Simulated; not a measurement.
**SnNH6Cl: molecular dynamics (part 1 of 3)**

The run: molecular dynamics of SnNH6Cl. Method and program: RKS B3LYP-D4/def2-SVP.

It belongs to a series of runs on one base structure; here: dynamics from the highest image of the converged band. Figures and captions count atoms from 1; the log counts them from 0 in places.

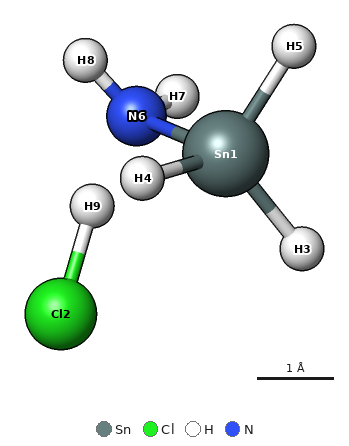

*The starting structure (ball-and-stick view, seen at a tilt; atoms are numbered from 1 in the order of the input). Sticks mark near contacts.*

Bond lengths as drawn: Cl–H 1.52 Å, H–N 1.02 Å, H–Sn 1.70 to 1.73 Å and N–Sn 2.14 Å.

Summary:

```json
{"quantity": "outcome", "value": "finished"}
{"quantity": "mean temperature over the second half", "value": "120 K"}
{"quantity": "trajectory", "value": "200 steps, 100 fs"}
{"quantity": "ensemble", "value": "nve"}
{"quantity": "temperature in the input", "value": "100.0 K"}
{"quantity": "time step", "value": "0.5 fs"}
{"quantity": "potential energy (last step)", "value": "−19939.2565 eV"}
{"quantity": "mean-field energy (last step)", "value": "−19938.9665 eV"}
{"quantity": "largest force (length of the vector) (last step)", "value": "0.655 eV/Å"}
{"quantity": "hardware", "value": "2 threads of Arm Neoverse V2, 24 GiB of memory available, shared host"}
{"quantity": "wall time", "value": "6.6 min (CPU time 13 min)"}
{"quantity": "peak memory", "value": "0.18 GiB"}
```

Notes:

So short a trajectory is not equilibrated.

Input file:
```yaml
crystal:
  periodic: [false, false, false]
  atoms:
    - { symbol: Sn, position_ang: [-0.406805, 0.037305, -0.369612] }
    - { symbol: Cl, position_ang: [-0.231953, 0.718232, 3.003709] }
    - { symbol: H, position_ang: [0.852339, -0.981538, 0.149406] }
    - { symbol: H, position_ang: [-0.115566, 1.713441, -0.37545] }
    - { symbol: H, position_ang: [-1.050601, -0.48838, -1.881811] }
    - { symbol: "N", position_ang: [-1.996757, -0.257672, 1.027269] }
    - { symbol: H, position_ang: [-2.309281, -1.227968, 1.107943] }
    - { symbol: H, position_ang: [-2.820113, 0.320846, 0.845292] }
    - { symbol: H, position_ang: [-1.320562, 0.165733, 2.103851] }
basis:
  gaussian: { orbitals: def2-SVP }
hamiltonian:
  xc: b3lyp
  dispersion: d4
md:
  timestep: 0.5
  n_steps: 200
  ensemble: nve
  temperature: 100.0
  initial_velocities: maxwell_boltzmann
  seed: 10530
```

Launched with:
```bash
dft run input.yaml --threads 2 --pin off --max-ram 3072MiB --backend cpu --events-out ev --progress --plain --runs-dir out
```

Output:
```
Engine: dft, aarch64-unknown-linux-gnu
Functional definition: B3LYP
  parameter a0 = 0.2
  parameter ax = 0.72
  parameter ac = 0.81
  exchange = (1 - a0 - ax)*slater_x + ax*b88_x + a0*exact_x
  correlation = (1 - ac)*vwn_rpa_c + ac*lyp_c
1029 factors; integrals over basis functions are off by at most 3.9e-4 eV
mean field evaluation 1: about -19933.7954 eV, gradient 5.0e1 eV
mean field evaluation 2: about -19924.8111 eV, gradient 7.7e1 eV
mean field evaluation 4: about -19938.8719 eV, gradient 2.8e0 eV
mean field evaluation 8: about -19938.9054 eV, gradient 6.0e-2 eV
mean field -19938.90537584 eV, -732.7412574867 hartree, gradient 8.7e-5 eV, S^2 0.000000; 0 other end points of the search recorded, 0 dependent functions left out
the calculation of the forces begins
reference -19938.90564213 eV, -732.7412672727 hartree; 26, 26 occupied and 62, 62 virtual orbitals, 1029 factors
md step     0: t =     0.00 fs  T =   100.0 K  F+E_penalty+E_count = -19939.19121792 eV  E_kin = 0.090482 eV  conserved = -19939.10073592 eV  (24 SCF iters)
these checks for a lower state are left out or cut short: starts, cluster_reference, orbital_swaps, neighbouring_geometries, increment
1029 factors; integrals over basis functions are off by at most 4.0e-4 eV
mean field evaluation 16: about -19938.8887 eV, gradient 6.5e-1 eV
mean field -19938.90431769 eV, -732.7412186005 hartree, gradient 6.3e-6 eV, S^2 0.000000; 0 other end points of the search recorded, 0 dependent functions left out
the calculation of the forces begins
reference -19938.90458418 eV, -732.7412283936 hartree; 26, 26 occupied and 62, 62 virtual orbitals, 1029 factors
md step     1: t =     0.50 fs  T =    98.9 K  F+E_penalty+E_count = -19939.19017020 eV  E_kin = 0.089446 eV  conserved = -19939.10072408 eV  (23 SCF iters)
[... from here on the SCF iterations and repeated set-up lines of each step are left out, up to the last step ...]
md step     2: t =     1.00 fs  T =    95.6 K  F+E_penalty+E_count = -19939.18721446 eV  E_kin = 0.086523 eV  conserved = -19939.10069141 eV  (23 SCF iters)
md step     3: t =     1.50 fs  T =    90.9 K  F+E_penalty+E_count = -19939.18286622 eV  E_kin = 0.082218 eV  conserved = -19939.10064852 eV  (23 SCF iters)
md step     4: t =     2.00 fs  T =    85.3 K  F+E_penalty+E_count = -19939.17780194 eV  E_kin = 0.077194 eV  conserved = -19939.10060780 eV  (22 SCF iters)
md step     5: t =     2.50 fs  T =    79.7 K  F+E_penalty+E_count = -19939.17266419 eV  E_kin = 0.072085 eV  conserved = -19939.10057930 eV  (22 SCF iters)
md step     6: t =     3.00 fs  T =    74.4 K  F+E_penalty+E_count = -19939.16790338 eV  E_kin = 0.067335 eV  conserved = -19939.10056791 eV  (22 SCF iters)
md step     7: t =     3.50 fs  T =    69.8 K  F+E_penalty+E_count = -19939.16369943 eV  E_kin = 0.063127 eV  conserved = -19939.10057253 eV  (22 SCF iters)
md step     8: t =     4.00 fs  T =    65.6 K  F+E_penalty+E_count = -19939.15997967 eV  E_kin = 0.059393 eV  conserved = -19939.10058664 eV  (22 SCF iters)
md step     9: t =     4.50 fs  T =    61.8 K  F+E_penalty+E_count = -19939.15652248 eV  E_kin = 0.055922 eV  conserved = -19939.10060042 eV  (22 SCF iters)
md step    10: t =     5.00 fs  T =    58.0 K  F+E_penalty+E_count = -19939.15311023 eV  E_kin = 0.052505 eV  conserved = -19939.10060501 eV  (22 SCF iters)
md step    11: t =     5.50 fs  T =    54.2 K  F+E_penalty+E_count = -19939.14967038 eV  E_kin = 0.049075 eV  conserved = -19939.10059585 eV  (22 SCF iters)
md step    12: t =     6.00 fs  T =    50.6 K  F+E_penalty+E_count = -19939.14634323 eV  E_kin = 0.045767 eV  conserved = -19939.10057588 eV  (21 SCF iters)
md step    13: t =     6.50 fs  T =    47.4 K  F+E_penalty+E_count = -19939.14343412 eV  E_kin = 0.042879 eV  conserved = -19939.10055496 eV  (21 SCF iters)
md step    14: t =     7.00 fs  T =    45.0 K  F+E_penalty+E_count = -19939.14126144 eV  E_kin = 0.040717 eV  conserved = -19939.10054492 eV  (22 SCF iters)
md step    15: t =     7.50 fs  T =    43.6 K  F+E_penalty+E_count = -19939.13997403 eV  E_kin = 0.039421 eV  conserved = -19939.10055334 eV  (22 SCF iters)
md step    16: t =     8.00 fs  T =    42.9 K  F+E_penalty+E_count = -19939.13943675 eV  E_kin = 0.038858 eV  conserved = -19939.10057862 eV  (22 SCF iters)
md step    17: t =     8.50 fs  T =    42.7 K  F+E_penalty+E_count = -19939.13925543 eV  E_kin = 0.038645 eV  conserved = -19939.10061047 eV  (22 SCF iters)
md step    18: t =     9.00 fs  T =    42.3 K  F+E_penalty+E_count = -19939.13893439 eV  E_kin = 0.038299 eV  conserved = -19939.10063519 eV  (22 SCF iters)
md step    19: t =     9.50 fs  T =    41.4 K  F+E_penalty+E_count = -19939.13808701 eV  E_kin = 0.037445 eV  conserved = -19939.10064242 eV  (22 SCF iters)
md step    20: t =    10.00 fs  T =    39.8 K  F+E_penalty+E_count = -19939.13659728 eV  E_kin = 0.035968 eV  conserved = -19939.10062944 eV  (22 SCF iters)
md step    21: t =    10.50 fs  T =    37.6 K  F+E_penalty+E_count = -19939.13466448 eV  E_kin = 0.034063 eV  conserved = -19939.10060146 eV  (26 SCF iters)
md step    22: t =    11.00 fs  T =    35.5 K  F+E_penalty+E_count = -19939.13272390 eV  E_kin = 0.032155 eV  conserved = -19939.10056886 eV  (23 SCF iters)
md step    23: t =    11.50 fs  T =    34.0 K  F+E_penalty+E_count = -19939.13128619 eV  E_kin = 0.030743 eV  conserved = -19939.10054291 eV  (22 SCF iters)
md step    24: t =    12.00 fs  T =    33.4 K  F+E_penalty+E_count = -19939.13075973 eV  E_kin = 0.030227 eV  conserved = -19939.10053223 eV  (23 SCF iters)
md step    25: t =    12.50 fs  T =    34.0 K  F+E_penalty+E_count = -19939.13131432 eV  E_kin = 0.030774 eV  conserved = -19939.10054019 eV  (23 SCF iters)
md step    26: t =    13.00 fs  T =    35.7 K  F+E_penalty+E_count = -19939.13282614 eV  E_kin = 0.032262 eV  conserved = -19939.10056450 eV  (23 SCF iters)
md step    27: t =    13.50 fs  T =    37.9 K  F+E_penalty+E_count = -19939.13491683 eV  E_kin = 0.034320 eV  conserved = -19939.10059728 eV  (23 SCF iters)
md step    28: t =    14.00 fs  T =    40.3 K  F+E_penalty+E_count = -19939.13707707 eV  E_kin = 0.036449 eV  conserved = -19939.10062780 eV  (23 SCF iters)
md step    29: t =    14.50 fs  T =    42.2 K  F+E_penalty+E_count = -19939.13883528 eV  E_kin = 0.038189 eV  conserved = -19939.10064598 eV  (23 SCF iters)
md step    30: t =    15.00 fs  T =    43.4 K  F+E_penalty+E_count = -19939.13991397 eV  E_kin = 0.039267 eV  conserved = -19939.10064653 eV  (23 SCF iters)
md step    31: t =    15.50 fs  T =    43.9 K  F+E_penalty+E_count = -19939.14030980 eV  E_kin = 0.039678 eV  conserved = -19939.10063169 eV  (24 SCF iters)
md step    32: t =    16.00 fs  T =    43.8 K  F+E_penalty+E_count = -19939.14025656 eV  E_kin = 0.039646 eV  conserved = -19939.10061073 eV  (24 SCF iters)
md step    33: t =    16.50 fs  T =    43.6 K  F+E_penalty+E_count = -19939.14008119 eV  E_kin = 0.039486 eV  conserved = -19939.10059553 eV  (24 SCF iters)
md step    34: t =    17.00 fs  T =    43.6 K  F+E_penalty+E_count = -19939.14002149 eV  E_kin = 0.039427 eV  conserved = -19939.10059406 eV  (24 SCF iters)
md step    35: t =    17.50 fs  T =    43.7 K  F+E_penalty+E_count = -19939.14010371 eV  E_kin = 0.039498 eV  conserved = -19939.10060606 eV  (24 SCF iters)
md step    36: t =    18.00 fs  T =    43.7 K  F+E_penalty+E_count = -19939.14014826 eV  E_kin = 0.039525 eV  conserved = -19939.10062288 eV  (24 SCF iters)
md step    37: t =    18.50 fs  T =    43.4 K  F+E_penalty+E_count = -19939.13990150 eV  E_kin = 0.039269 eV  conserved = -19939.10063263 eV  (24 SCF iters)
md step    38: t =    19.00 fs  T =    42.7 K  F+E_penalty+E_count = -19939.13921837 eV  E_kin = 0.038592 eV  conserved = -19939.10062651 eV  (23 SCF iters)
md step    39: t =    19.50 fs  T =    41.6 K  F+E_penalty+E_count = -19939.13819901 eV  E_kin = 0.037596 eV  conserved = -19939.10060304 eV  (23 SCF iters)
md step    40: t =    20.00 fs  T =    40.5 K  F+E_penalty+E_count = -19939.13721398 eV  E_kin = 0.036646 eV  conserved = -19939.10056825 eV  (23 SCF iters)
md step    41: t =    20.50 fs  T =    40.1 K  F+E_penalty+E_count = -19939.13681196 eV  E_kin = 0.036279 eV  conserved = -19939.10053295 eV  (23 SCF iters)
md step    42: t =    21.00 fs  T =    40.9 K  F+E_penalty+E_count = -19939.13755151 eV  E_kin = 0.037043 eV  conserved = -19939.10050861 eV  (23 SCF iters)
md step    43: t =    21.50 fs  T =    43.5 K  F+E_penalty+E_count = -19939.13982068 eV  E_kin = 0.039317 eV  conserved = -19939.10050369 eV  (23 SCF iters)
md step    44: t =    22.00 fs  T =    47.7 K  F+E_penalty+E_count = -19939.14370273 eV  E_kin = 0.043181 eV  conserved = -19939.10052131 eV  (26 SCF iters)
md step    45: t =    22.50 fs  T =    53.5 K  F+E_penalty+E_count = -19939.14892691 eV  E_kin = 0.048369 eV  conserved = -19939.10055829 eV  (23 SCF iters)
md step    46: t =    23.00 fs  T =    60.0 K  F+E_penalty+E_count = -19939.15491870 eV  E_kin = 0.054313 eV  conserved = -19939.10060603 eV  (23 SCF iters)
md step    47: t =    23.50 fs  T =    66.6 K  F+E_penalty+E_count = -19939.16093674 eV  E_kin = 0.060284 eV  conserved = -19939.10065284 eV  (23 SCF iters)
md step    48: t =    24.00 fs  T =    72.5 K  F+E_penalty+E_count = -19939.16625796 eV  E_kin = 0.065571 eV  conserved = -19939.10068742 eV  (28 SCF iters)
md step    49: t =    24.50 fs  T =    77.0 K  F+E_penalty+E_count = -19939.17035284 eV  E_kin = 0.069649 eV  conserved = -19939.10070335 eV  (28 SCF iters)
md step    50: t =    25.00 fs  T =    79.9 K  F+E_penalty+E_count = -19939.17298545 eV  E_kin = 0.072284 eV  conserved = -19939.10070159 eV  (28 SCF iters)
md step    51: t =    25.50 fs  T =    81.2 K  F+E_penalty+E_count = -19939.17419796 eV  E_kin = 0.073508 eV  conserved = -19939.10068999 eV  (28 SCF iters)
md step    52: t =    26.00 fs  T =    81.2 K  F+E_penalty+E_count = -19939.17418815 eV  E_kin = 0.073509 eV  conserved = -19939.10067959 eV  (28 SCF iters)
md step    53: t =    26.50 fs  T =    80.1 K  F+E_penalty+E_count = -19939.17314412 eV  E_kin = 0.072467 eV  conserved = -19939.10067756 eV  (28 SCF iters)
md step    54: t =    27.00 fs  T =    77.9 K  F+E_penalty+E_count = -19939.17113224 eV  E_kin = 0.070449 eV  conserved = -19939.10068340 eV  (28 SCF iters)
md step    55: t =    27.50 fs  T =    74.5 K  F+E_penalty+E_count = -19939.16810220 eV  E_kin = 0.067413 eV  conserved = -19939.10068917 eV  (23 SCF iters)
md step    56: t =    28.00 fs  T =    70.0 K  F+E_penalty+E_count = -19939.16400497 eV  E_kin = 0.063321 eV  conserved = -19939.10068436 eV  (23 SCF iters)
md step    57: t =    28.50 fs  T =    64.4 K  F+E_penalty+E_count = -19939.15895092 eV  E_kin = 0.058289 eV  conserved = -19939.10066206 eV  (23 SCF iters)
md step    58: t =    29.00 fs  T =    58.2 K  F+E_penalty+E_count = -19939.15331485 eV  E_kin = 0.052692 eV  conserved = -19939.10062279 eV  (24 SCF iters)
md step    59: t =    29.50 fs  T =    52.1 K  F+E_penalty+E_count = -19939.14772847 eV  E_kin = 0.047154 eV  conserved = -19939.10057447 eV  (23 SCF iters)
md step    60: t =    30.00 fs  T =    46.9 K  F+E_penalty+E_count = -19939.14295920 eV  E_kin = 0.042430 eV  conserved = -19939.10052919 eV  (23 SCF iters)
md step    61: t =    30.50 fs  T =    43.4 K  F+E_penalty+E_count = -19939.13972330 eV  E_kin = 0.039224 eV  conserved = -19939.10049885 eV  (22 SCF iters)
md step    62: t =    31.00 fs  T =    42.0 K  F+E_penalty+E_count = -19939.13850041 eV  E_kin = 0.038009 eV  conserved = -19939.10049137 eV  (22 SCF iters)
md step    63: t =    31.50 fs  T =    43.0 K  F+E_penalty+E_count = -19939.13940947 eV  E_kin = 0.038901 eV  conserved = -19939.10050845 eV  (22 SCF iters)
md step    64: t =    32.00 fs  T =    46.0 K  F+E_penalty+E_count = -19939.14218226 eV  E_kin = 0.041637 eV  conserved = -19939.10054509 eV  (22 SCF iters)
md step    65: t =    32.50 fs  T =    50.5 K  F+E_penalty+E_count = -19939.14624232 eV  E_kin = 0.045651 eV  conserved = -19939.10059095 eV  (23 SCF iters)
md step    66: t =    33.00 fs  T =    55.5 K  F+E_penalty+E_count = -19939.15086804 eV  E_kin = 0.050235 eV  conserved = -19939.10063326 eV  (26 SCF iters)
md step    67: t =    33.50 fs  T =    60.5 K  F+E_penalty+E_count = -19939.15539351 eV  E_kin = 0.054733 eV  conserved = -19939.10066075 eV  (23 SCF iters)
md step    68: t =    34.00 fs  T =    64.9 K  F+E_penalty+E_count = -19939.15938316 eV  E_kin = 0.058715 eV  conserved = -19939.10066784 eV  (23 SCF iters)
md step    69: t =    34.50 fs  T =    68.6 K  F+E_penalty+E_count = -19939.16271695 eV  E_kin = 0.062060 eV  conserved = -19939.10065704 eV  (24 SCF iters)
md step    70: t =    35.00 fs  T =    71.7 K  F+E_penalty+E_count = -19939.16554955 eV  E_kin = 0.064911 eV  conserved = -19939.10063822 eV  (24 SCF iters)
md step    71: t =    35.50 fs  T =    74.6 K  F+E_penalty+E_count = -19939.16815857 eV  E_kin = 0.067535 eV  conserved = -19939.10062375 eV  (24 SCF iters)
md step    72: t =    36.00 fs  T =    77.5 K  F+E_penalty+E_count = -19939.17075376 eV  E_kin = 0.070131 eV  conserved = -19939.10062244 eV  (24 SCF iters)
md step    73: t =    36.50 fs  T =    80.4 K  F+E_penalty+E_count = -19939.17334202 eV  E_kin = 0.072707 eV  conserved = -19939.10063524 eV  (23 SCF iters)
md step    74: t =    37.00 fs  T =    83.0 K  F+E_penalty+E_count = -19939.17571380 eV  E_kin = 0.075059 eV  conserved = -19939.10065521 eV  (23 SCF iters)
md step    75: t =    37.50 fs  T =    85.0 K  F+E_penalty+E_count = -19939.17754913 eV  E_kin = 0.076877 eV  conserved = -19939.10067199 eV  (23 SCF iters)
md step    76: t =    38.00 fs  T =    86.1 K  F+E_penalty+E_count = -19939.17857692 eV  E_kin = 0.077900 eV  conserved = -19939.10067740 eV  (23 SCF iters)
md step    77: t =    38.50 fs  T =    86.2 K  F+E_penalty+E_count = -19939.17870314 eV  E_kin = 0.078034 eV  conserved = -19939.10066892 eV  (23 SCF iters)
md step    78: t =    39.00 fs  T =    85.5 K  F+E_penalty+E_count = -19939.17805231 eV  E_kin = 0.077402 eV  conserved = -19939.10064998 eV  (23 SCF iters)
md step    79: t =    39.50 fs  T =    84.3 K  F+E_penalty+E_count = -19939.17691556 eV  E_kin = 0.076288 eV  conserved = -19939.10062759 eV  (23 SCF iters)
md step    80: t =    40.00 fs  T =    82.9 K  F+E_penalty+E_count = -19939.17563942 eV  E_kin = 0.075030 eV  conserved = -19939.10060981 eV  (23 SCF iters)
md step    81: t =    40.50 fs  T =    81.7 K  F+E_penalty+E_count = -19939.17450143 eV  E_kin = 0.073900 eV  conserved = -19939.10060174 eV  (23 SCF iters)
md step    82: t =    41.00 fs  T =    80.7 K  F+E_penalty+E_count = -19939.17362171 eV  E_kin = 0.073016 eV  conserved = -19939.10060574 eV  (23 SCF iters)
md step    83: t =    41.50 fs  T =    79.9 K  F+E_penalty+E_count = -19939.17293271 eV  E_kin = 0.072314 eV  conserved = -19939.10061885 eV  (23 SCF iters)
md step    84: t =    42.00 fs  T =    79.1 K  F+E_penalty+E_count = -19939.17222361 eV  E_kin = 0.071589 eV  conserved = -19939.10063451 eV  (22 SCF iters)
md step    85: t =    42.50 fs  T =    78.0 K  F+E_penalty+E_count = -19939.17124381 eV  E_kin = 0.070600 eV  conserved = -19939.10064427 eV  (22 SCF iters)
```
